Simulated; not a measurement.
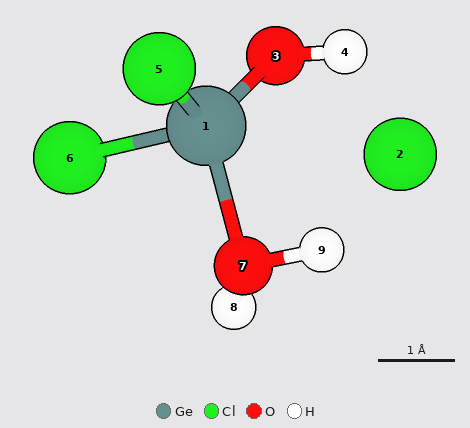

Figure 1. The starting structure (ball-and-stick view, seen at a tilt; atoms are numbered from 1 in the order of the input). Sticks mark near contacts.

Molecular dynamics of GeH3Cl3O2 (part 1 of 3)

GeH3Cl3O2, computed with RKS PBE0/def2-SVP.

It belongs to a series of runs on one base structure; here: dynamics from the highest image of the converged band. Figures and captions count atoms from 1; the log counts them from 0 in places.

### Input file
```yaml
crystal:
  periodic: [false, false, false]
  atoms:
    - { symbol: Ge, position_ang: [-0.391373, -0.014162, -0.449602] }
    - { symbol: Cl, position_ang: [0.280513, 0.74151, 2.115674] }
    - { symbol: O, position_ang: [1.11588, -0.861765, -0.257464] }
    - { symbol: H, position_ang: [1.511078, -0.537974, 0.572317] }
    - { symbol: Cl, position_ang: [-0.533126, 2.017109, -1.023748] }
    - { symbol: Cl, position_ang: [-1.331973, -1.149226, -2.010383] }
    - { symbol: O, position_ang: [-1.748345, -0.39485, 0.847154] }
    - { symbol: H, position_ang: [-2.067636, -1.311622, 0.854837] }
    - { symbol: H, position_ang: [-1.151118, -0.070819, 1.703817] }
basis:
  gaussian: { orbitals: def2-SVP }
hamiltonian:
  xc: pbe0
md:
  timestep: 0.5
  n_steps: 200
  ensemble: nve
  temperature: 300.0
  initial_velocities: maxwell_boltzmann
  seed: 9768
```

Launched with:
```bash
dft run input.yaml --threads 4 --pin off --max-ram 5120MiB --backend cpu --events-out ev --progress --plain --runs-dir out
```

### The program's output
```
Engine: dft, aarch64-unknown-linux-gnu
Functional definition: PBE0
  parameter a = 0.25
  parameter kappa = 0.804
  parameter beta = 0.06672455060314922
  exchange = (1 - a)*pbe_x(kappa = kappa, mu = beta*pi^2/3) + a*exact_x
  correlation = pbe_c(beta = beta)
1290 factors; integrals over basis functions are off by at most 2.8e-4 eV
mean field evaluation 1: about -98180.3270 eV, gradient 6.1e1 eV
mean field evaluation 2: about -98167.0304 eV, gradient 1.0e2 eV
mean field evaluation 4: about -98186.8283 eV, gradient 5.0e0 eV
mean field evaluation 8: about -98186.8919 eV, gradient 3.5e-1 eV
mean field evaluation 16: about -98186.8922 eV, gradient 2.2e-5 eV
mean field -98186.89221960 eV, -3608.3017356043 hartree, gradient 2.2e-5 eV, S^2 0.000000; 0 other end points of the search recorded, 0 dependent functions left out
the calculation of the forces begins
reference -98186.89224288 eV, -3608.3017364599 hartree; 51, 51 occupied and 78, 78 virtual orbitals, 1290 factors
md step     0: t =     0.00 fs  T =   300.0 K  F+E_penalty+E_count = -98186.89221960 eV  E_kin = 0.271446 eV  conserved = -98186.62077360 eV  (29 SCF iters)
these checks for a lower state are left out or cut short: starts, cluster_reference, orbital_swaps, neighbouring_geometries, increment
1290 factors; integrals over basis functions are off by at most 2.8e-4 eV
mean field -98186.88621752 eV, -3608.3015150321 hartree, gradient 1.0e-5 eV, S^2 0.000000; 0 other end points of the search recorded, 0 dependent functions left out
the calculation of the forces begins
reference -98186.88624082 eV, -3608.3015158882 hartree; 51, 51 occupied and 78, 78 virtual orbitals, 1290 factors
md step     1: t =     0.50 fs  T =   293.6 K  F+E_penalty+E_count = -98186.88621752 eV  E_kin = 0.265656 eV  conserved = -98186.62056145 eV  (32 SCF iters)
[... from here on the SCF iterations and repeated set-up lines of each step are left out, up to the last step ...]
md step     2: t =     1.00 fs  T =   277.4 K  F+E_penalty+E_count = -98186.87113041 eV  E_kin = 0.250975 eV  conserved = -98186.62015579 eV  (32 SCF iters)
md step     3: t =     1.50 fs  T =   257.9 K  F+E_penalty+E_count = -98186.85312299 eV  E_kin = 0.233383 eV  conserved = -98186.61973981 eV  (32 SCF iters)
md step     4: t =     2.00 fs  T =   242.2 K  F+E_penalty+E_count = -98186.83865014 eV  E_kin = 0.219190 eV  conserved = -98186.61946037 eV  (32 SCF iters)
md step     5: t =     2.50 fs  T =   235.1 K  F+E_penalty+E_count = -98186.83209030 eV  E_kin = 0.212690 eV  conserved = -98186.61940061 eV  (32 SCF iters)
md step     6: t =     3.00 fs  T =   237.4 K  F+E_penalty+E_count = -98186.83437096 eV  E_kin = 0.214794 eV  conserved = -98186.61957722 eV  (32 SCF iters)
md step     7: t =     3.50 fs  T =   246.2 K  F+E_penalty+E_count = -98186.84269878 eV  E_kin = 0.222760 eV  conserved = -98186.61993887 eV  (31 SCF iters)
md step     8: t =     4.00 fs  T =   255.4 K  F+E_penalty+E_count = -98186.85142892 eV  E_kin = 0.231066 eV  conserved = -98186.62036309 eV  (32 SCF iters)
md step     9: t =     4.50 fs  T =   258.0 K  F+E_penalty+E_count = -98186.85407972 eV  E_kin = 0.233413 eV  conserved = -98186.62066655 eV  (32 SCF iters)
md step    10: t =     5.00 fs  T =   249.3 K  F+E_penalty+E_count = -98186.84622658 eV  E_kin = 0.225563 eV  conserved = -98186.62066357 eV  (32 SCF iters)
md step    11: t =     5.50 fs  T =   229.9 K  F+E_penalty+E_count = -98186.82829489 eV  E_kin = 0.208013 eV  conserved = -98186.62028212 eV  (31 SCF iters)
md step    12: t =     6.00 fs  T =   206.4 K  F+E_penalty+E_count = -98186.80646435 eV  E_kin = 0.186783 eV  conserved = -98186.61968131 eV  (32 SCF iters)
md step    13: t =     6.50 fs  T =   188.8 K  F+E_penalty+E_count = -98186.79006469 eV  E_kin = 0.170840 eV  conserved = -98186.61922435 eV  (31 SCF iters)
md step    14: t =     7.00 fs  T =   184.4 K  F+E_penalty+E_count = -98186.78606871 eV  E_kin = 0.166838 eV  conserved = -98186.61923064 eV  (26 SCF iters)
md step    15: t =     7.50 fs  T =   193.1 K  F+E_penalty+E_count = -98186.79438147 eV  E_kin = 0.174685 eV  conserved = -98186.61969680 eV  (31 SCF iters)
md step    16: t =     8.00 fs  T =   207.3 K  F+E_penalty+E_count = -98186.80789775 eV  E_kin = 0.187602 eV  conserved = -98186.62029603 eV  (32 SCF iters)
md step    17: t =     8.50 fs  T =   217.4 K  F+E_penalty+E_count = -98186.81733073 eV  E_kin = 0.196671 eV  conserved = -98186.62066012 eV  (32 SCF iters)
md step    18: t =     9.00 fs  T =   216.8 K  F+E_penalty+E_count = -98186.81679092 eV  E_kin = 0.196157 eV  conserved = -98186.62063355 eV  (30 SCF iters)
md step    19: t =     9.50 fs  T =   205.6 K  F+E_penalty+E_count = -98186.80633493 eV  E_kin = 0.186036 eV  conserved = -98186.62029896 eV  (32 SCF iters)
md step    20: t =    10.00 fs  T =   189.0 K  F+E_penalty+E_count = -98186.79089684 eV  E_kin = 0.171044 eV  conserved = -98186.61985308 eV  (31 SCF iters)
md step    21: t =    10.50 fs  T =   174.4 K  F+E_penalty+E_count = -98186.77732219 eV  E_kin = 0.157837 eV  conserved = -98186.61948485 eV  (32 SCF iters)
md step    22: t =    11.00 fs  T =   168.1 K  F+E_penalty+E_count = -98186.77137420 eV  E_kin = 0.152056 eV  conserved = -98186.61931833 eV  (32 SCF iters)
md step    23: t =    11.50 fs  T =   172.7 K  F+E_penalty+E_count = -98186.77570145 eV  E_kin = 0.156300 eV  conserved = -98186.61940174 eV  (31 SCF iters)
md step    24: t =    12.00 fs  T =   187.1 K  F+E_penalty+E_count = -98186.78902558 eV  E_kin = 0.169316 eV  conserved = -98186.61971000 eV  (30 SCF iters)
md step    25: t =    12.50 fs  T =   206.0 K  F+E_penalty+E_count = -98186.80654227 eV  E_kin = 0.186394 eV  conserved = -98186.62014862 eV  (31 SCF iters)
md step    26: t =    13.00 fs  T =   222.1 K  F+E_penalty+E_count = -98186.82149232 eV  E_kin = 0.200937 eV  conserved = -98186.62055564 eV  (31 SCF iters)
md step    27: t =    13.50 fs  T =   228.8 K  F+E_penalty+E_count = -98186.82776339 eV  E_kin = 0.207026 eV  conserved = -98186.62073768 eV  (31 SCF iters)
md step    28: t =    14.00 fs  T =   223.6 K  F+E_penalty+E_count = -98186.82288159 eV  E_kin = 0.202323 eV  conserved = -98186.62055813 eV  (31 SCF iters)
md step    29: t =    14.50 fs  T =   209.9 K  F+E_penalty+E_count = -98186.80996845 eV  E_kin = 0.189906 eV  conserved = -98186.62006248 eV  (31 SCF iters)
md step    30: t =    15.00 fs  T =   196.0 K  F+E_penalty+E_count = -98186.79685145 eV  E_kin = 0.177322 eV  conserved = -98186.61952936 eV  (30 SCF iters)
md step    31: t =    15.50 fs  T =   190.6 K  F+E_penalty+E_count = -98186.79176016 eV  E_kin = 0.172440 eV  conserved = -98186.61932042 eV  (31 SCF iters)
md step    32: t =    16.00 fs  T =   197.1 K  F+E_penalty+E_count = -98186.79794467 eV  E_kin = 0.178354 eV  conserved = -98186.61959023 eV  (31 SCF iters)
md step    33: t =    16.50 fs  T =   211.4 K  F+E_penalty+E_count = -98186.81141638 eV  E_kin = 0.191276 eV  conserved = -98186.62014039 eV  (30 SCF iters)
md step    34: t =    17.00 fs  T =   224.6 K  F+E_penalty+E_count = -98186.82385528 eV  E_kin = 0.203261 eV  conserved = -98186.62059416 eV  (31 SCF iters)
md step    35: t =    17.50 fs  T =   229.3 K  F+E_penalty+E_count = -98186.82821203 eV  E_kin = 0.207517 eV  conserved = -98186.62069492 eV  (31 SCF iters)
md step    36: t =    18.00 fs  T =   223.5 K  F+E_penalty+E_count = -98186.82268633 eV  E_kin = 0.202248 eV  conserved = -98186.62043834 eV  (31 SCF iters)
md step    37: t =    18.50 fs  T =   211.1 K  F+E_penalty+E_count = -98186.81098807 eV  E_kin = 0.190991 eV  conserved = -98186.61999720 eV  (31 SCF iters)
md step    38: t =    19.00 fs  T =   199.2 K  F+E_penalty+E_count = -98186.79981169 eV  E_kin = 0.180228 eV  conserved = -98186.61958325 eV  (29 SCF iters)
md step    39: t =    19.50 fs  T =   194.7 K  F+E_penalty+E_count = -98186.79556599 eV  E_kin = 0.176212 eV  conserved = -98186.61935392 eV  (31 SCF iters)
md step    40: t =    20.00 fs  T =   201.7 K  F+E_penalty+E_count = -98186.80184842 eV  E_kin = 0.182467 eV  conserved = -98186.61938100 eV  (32 SCF iters)
md step    41: t =    20.50 fs  T =   219.5 K  F+E_penalty+E_count = -98186.81824185 eV  E_kin = 0.198588 eV  conserved = -98186.61965388 eV  (32 SCF iters)
md step    42: t =    21.00 fs  T =   243.6 K  F+E_penalty+E_count = -98186.84045917 eV  E_kin = 0.220370 eV  conserved = -98186.62008961 eV  (31 SCF iters)
md step    43: t =    21.50 fs  T =   266.5 K  F+E_penalty+E_count = -98186.86168867 eV  E_kin = 0.241144 eV  conserved = -98186.62054480 eV  (31 SCF iters)
md step    44: t =    22.00 fs  T =   280.8 K  F+E_penalty+E_count = -98186.87491922 eV  E_kin = 0.254081 eV  conserved = -98186.62083834 eV  (31 SCF iters)
md step    45: t =    22.50 fs  T =   281.8 K  F+E_penalty+E_count = -98186.87579406 eV  E_kin = 0.254983 eV  conserved = -98186.62081128 eV  (32 SCF iters)
md step    46: t =    23.00 fs  T =   270.3 K  F+E_penalty+E_count = -98186.86501132 eV  E_kin = 0.244588 eV  conserved = -98186.62042343 eV  (31 SCF iters)
md step    47: t =    23.50 fs  T =   253.0 K  F+E_penalty+E_count = -98186.84878631 eV  E_kin = 0.228949 eV  conserved = -98186.61983734 eV  (31 SCF iters)
md step    48: t =    24.00 fs  T =   239.7 K  F+E_penalty+E_count = -98186.83622449 eV  E_kin = 0.216844 eV  conserved = -98186.61938074 eV  (31 SCF iters)
md step    49: t =    24.50 fs  T =   237.6 K  F+E_penalty+E_count = -98186.83433396 eV  E_kin = 0.214998 eV  conserved = -98186.61933586 eV  (31 SCF iters)
md step    50: t =    25.00 fs  T =   247.7 K  F+E_penalty+E_count = -98186.84384038 eV  E_kin = 0.224134 eV  conserved = -98186.61970661 eV  (31 SCF iters)
md step    51: t =    25.50 fs  T =   264.1 K  F+E_penalty+E_count = -98186.85913430 eV  E_kin = 0.238921 eV  conserved = -98186.62021290 eV  (31 SCF iters)
md step    52: t =    26.00 fs  T =   278.4 K  F+E_penalty+E_count = -98186.87241680 eV  E_kin = 0.251889 eV  conserved = -98186.62052742 eV  (30 SCF iters)
md step    53: t =    26.50 fs  T =   285.3 K  F+E_penalty+E_count = -98186.87864471 eV  E_kin = 0.258140 eV  conserved = -98186.62050500 eV  (30 SCF iters)
md step    54: t =    27.00 fs  T =   284.8 K  F+E_penalty+E_count = -98186.87788309 eV  E_kin = 0.257666 eV  conserved = -98186.62021682 eV  (30 SCF iters)
md step    55: t =    27.50 fs  T =   281.3 K  F+E_penalty+E_count = -98186.87438857 eV  E_kin = 0.254546 eV  conserved = -98186.61984295 eV  (31 SCF iters)
md step    56: t =    28.00 fs  T =   281.1 K  F+E_penalty+E_count = -98186.87390072 eV  E_kin = 0.254342 eV  conserved = -98186.61955911 eV  (31 SCF iters)
md step    57: t =    28.50 fs  T =   288.9 K  F+E_penalty+E_count = -98186.88087437 eV  E_kin = 0.261395 eV  conserved = -98186.61947896 eV  (28 SCF iters)
md step    58: t =    29.00 fs  T =   306.1 K  F+E_penalty+E_count = -98186.89663141 eV  E_kin = 0.276992 eV  conserved = -98186.61963987 eV  (31 SCF iters)
md step    59: t =    29.50 fs  T =   330.1 K  F+E_penalty+E_count = -98186.91872956 eV  E_kin = 0.298724 eV  conserved = -98186.62000540 eV  (31 SCF iters)
md step    60: t =    30.00 fs  T =   354.9 K  F+E_penalty+E_count = -98186.94155839 eV  E_kin = 0.321091 eV  conserved = -98186.62046715 eV  (31 SCF iters)
md step    61: t =    30.50 fs  T =   372.7 K  F+E_penalty+E_count = -98186.95811143 eV  E_kin = 0.337259 eV  conserved = -98186.62085257 eV  (31 SCF iters)
md step    62: t =    31.00 fs  T =   377.7 K  F+E_penalty+E_count = -98186.96272882 eV  E_kin = 0.341764 eV  conserved = -98186.62096513 eV  (31 SCF iters)
md step    63: t =    31.50 fs  T =   368.5 K  F+E_penalty+E_count = -98186.95411950 eV  E_kin = 0.333447 eV  conserved = -98186.62067240 eV  (32 SCF iters)
md step    64: t =    32.00 fs  T =   350.6 K  F+E_penalty+E_count = -98186.93724900 eV  E_kin = 0.317220 eV  conserved = -98186.62002856 eV  (31 SCF iters)
md step    65: t =    32.50 fs  T =   334.8 K  F+E_penalty+E_count = -98186.92229500 eV  E_kin = 0.302960 eV  conserved = -98186.61933513 eV  (31 SCF iters)
md step    66: t =    33.00 fs  T =   332.6 K  F+E_penalty+E_count = -98186.91993910 eV  E_kin = 0.300927 eV  conserved = -98186.61901162 eV  (31 SCF iters)
md step    67: t =    33.50 fs  T =   349.0 K  F+E_penalty+E_count = -98186.93509285 eV  E_kin = 0.315805 eV  conserved = -98186.61928767 eV  (31 SCF iters)
md step    68: t =    34.00 fs  T =   379.7 K  F+E_penalty+E_count = -98186.96355110 eV  E_kin = 0.343559 eV  conserved = -98186.61999253 eV  (31 SCF iters)
md step    69: t =    34.50 fs  T =   413.2 K  F+E_penalty+E_count = -98186.99453177 eV  E_kin = 0.373842 eV  conserved = -98186.62069020 eV  (31 SCF iters)
md step    70: t =    35.00 fs  T =   437.8 K  F+E_penalty+E_count = -98187.01715578 eV  E_kin = 0.396134 eV  conserved = -98186.62102165 eV  (31 SCF iters)
md step    71: t =    35.50 fs  T =   447.7 K  F+E_penalty+E_count = -98187.02595256 eV  E_kin = 0.405047 eV  conserved = -98186.62090601 eV  (31 SCF iters)
md step    72: t =    36.00 fs  T =   444.1 K  F+E_penalty+E_count = -98187.02231027 eV  E_kin = 0.401818 eV  conserved = -98186.62049254 eV  (32 SCF iters)
md step    73: t =    36.50 fs  T =   433.6 K  F+E_penalty+E_count = -98187.01236366 eV  E_kin = 0.392356 eV  conserved = -98186.62000798 eV  (31 SCF iters)
md step    74: t =    37.00 fs  T =   424.3 K  F+E_penalty+E_count = -98187.00352030 eV  E_kin = 0.383878 eV  conserved = -98186.61964231 eV  (31 SCF iters)
md step    75: t =    37.50 fs  T =   422.1 K  F+E_penalty+E_count = -98187.00142803 eV  E_kin = 0.381922 eV  conserved = -98186.61950621 eV  (28 SCF iters)
md step    76: t =    38.00 fs  T =   429.4 K  F+E_penalty+E_count = -98187.00817568 eV  E_kin = 0.388553 eV  conserved = -98186.61962268 eV  (31 SCF iters)
md step    77: t =    38.50 fs  T =   444.2 K  F+E_penalty+E_count = -98187.02190029 eV  E_kin = 0.401966 eV  conserved = -98186.61993416 eV  (31 SCF iters)
md step    78: t =    39.00 fs  T =   461.3 K  F+E_penalty+E_count = -98187.03774436 eV  E_kin = 0.417438 eV  conserved = -98186.62030602 eV  (31 SCF iters)
md step    79: t =    39.50 fs  T =   474.7 K  F+E_penalty+E_count = -98187.05003342 eV  E_kin = 0.429481 eV  conserved = -98186.62055227 eV  (31 SCF iters)
md step    80: t =    40.00 fs  T =   480.4 K  F+E_penalty+E_count = -98187.05519827 eV  E_kin = 0.434694 eV  conserved = -98186.62050468 eV  (32 SCF iters)
md step    81: t =    40.50 fs  T =   479.8 K  F+E_penalty+E_count = -98187.05428094 eV  E_kin = 0.434148 eV  conserved = -98186.62013274 eV  (31 SCF iters)
md step    82: t =    41.00 fs  T =   479.2 K  F+E_penalty+E_count = -98187.05320925 eV  E_kin = 0.433568 eV  conserved = -98186.61964119 eV  (31 SCF iters)
md step    83: t =    41.50 fs  T =   486.4 K  F+E_penalty+E_count = -98187.05953985 eV  E_kin = 0.440139 eV  conserved = -98186.61940043 eV  (31 SCF iters)
md step    84: t =    42.00 fs  T =   505.3 K  F+E_penalty+E_count = -98187.07689813 eV  E_kin = 0.457231 eV  conserved = -98186.61966671 eV  (31 SCF iters)
md step    85: t =    42.50 fs  T =   531.5 K  F+E_penalty+E_count = -98187.10125960 eV  E_kin = 0.480935 eV  conserved = -98186.62032428 eV  (31 SCF iters)
md step    86: t =    43.00 fs  T =   554.5 K  F+E_penalty+E_count = -98187.12270321 eV  E_kin = 0.501747 eV  conserved = -98186.62095597 eV  (31 SCF iters)
md step    87: t =    43.50 fs  T =   564.1 K  F+E_penalty+E_count = -98187.13159807 eV  E_kin = 0.510418 eV  conserved = -98186.62118042 eV  (31 SCF iters)
md step    88: t =    44.00 fs  T =   556.5 K  F+E_penalty+E_count = -98187.12439642 eV  E_kin = 0.503499 eV  conserved = -98186.62089758 eV  (31 SCF iters)
md step    89: t =    44.50 fs  T =   536.1 K  F+E_penalty+E_count = -98187.10531066 eV  E_kin = 0.485030 eV  conserved = -98186.62028034 eV  (32 SCF iters)
```

Run time: the PBE0/def2-SVP dynamics run behind this (9 atoms in its input) took 9.4 min (wall time) on 4 threads of Arm Neoverse V1, with a peak memory of 0.38 GiB. The host was shared with other jobs. The program was a development build.
